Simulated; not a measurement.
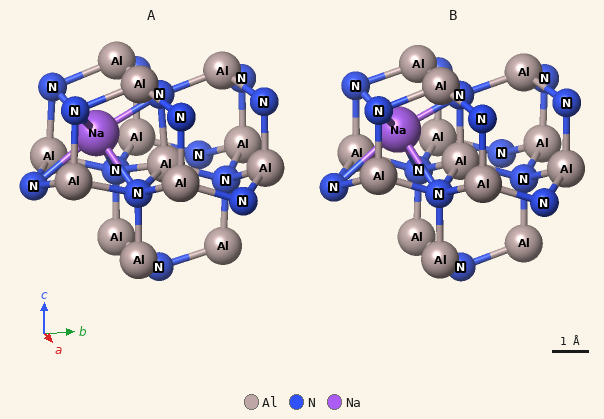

Two geometries of a defect cell of composition Al$_{48}$N$_{48}$Na, drawn at one scale. One is the start of a relaxation, the other its converged end. A ball-and-stick model of the atoms within 4.2 Å of the atom that moves most (axes of the cell of the calculation (origin shifted)), seen slightly off an axis.

Level of theory: DFT, PBEsol, PAW, plane waves. Settings: plane-wave cutoff 420 eV; k-point mesh 1 × 1 × 1; mesh shifted by (0.25, 0.25, 0.25); collinear spin; atoms relaxed in a fixed cell; force threshold 0.03 eV/Å; at most 80 steps.

Question: Which geometry has the lower energy?

Answer: Structure A is the relaxed one. The atoms of the start lie slightly off their symmetric places, so part of the fall in energy undoes that. After 4 geometry steps the energy has fallen by 3.604 eV per cell of the calculation. The largest force component goes from 5.3 to 0.013 eV/Å. An Al atom moves most: 0.24 Å roughly along [0 2 −1]. By element the largest moves are Al 0.24 Å, N 0.15 Å, Na 0.10 Å. The lattice vectors keep their values. Some distances before and after: Al–Na 2.022 → 2.217 Å, Al–Na 2.326 → 2.508 Å, Al–N 1.882 → 2.007 Å, N–Na 2.419 → 2.297 Å. Bond angles that change, for instance: Al–N–Al 110.3° → 124.4°, Al–N–Al 110.8° → 124.3°, N–Al–N 109.3° → 118.3°. The run took 5.1 s on 1 × NVIDIA GB200 with 8 threads of Arm Neoverse-V2, peak memory 2 GiB.
